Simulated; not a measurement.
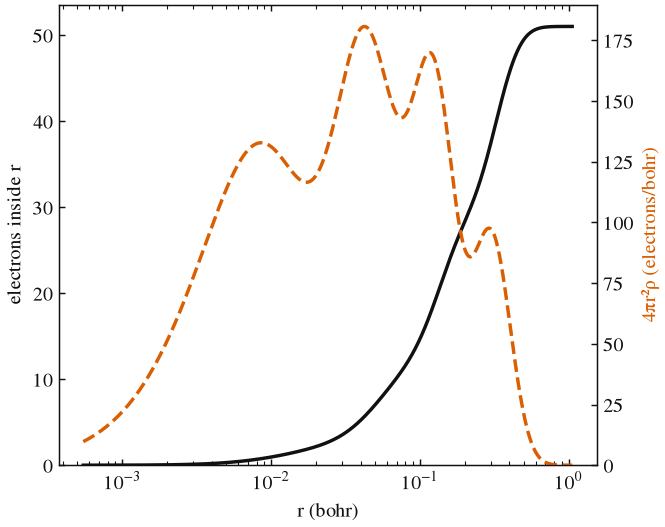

The uranium ion U⁴¹⁺ in the configuration [Kr] 4d10 4f5. Theory: scalar-relativistic Kohn-Sham, BLYP, spin-unpolarised, spherical densities, finite nucleus (computed with the in-house radial solver).

The plot shows the number of electrons inside radius r (solid) and the radial density 4πr²ρ (dashed).

Question: What does the plot show?

Answer: The count levels off at 51 electrons. Half of them lie within 0.172 bohr, 90 % within 0.405 bohr and 99 % within 0.577 bohr. The radial density has minima at 0.0173, 0.0755 and 0.219 bohr, where the count stands at 1.8, 10.9 and 29.9; these part the shells that the density resolves.

The run behind this needed 0.09 s of wall time on one thread (processor not recorded).
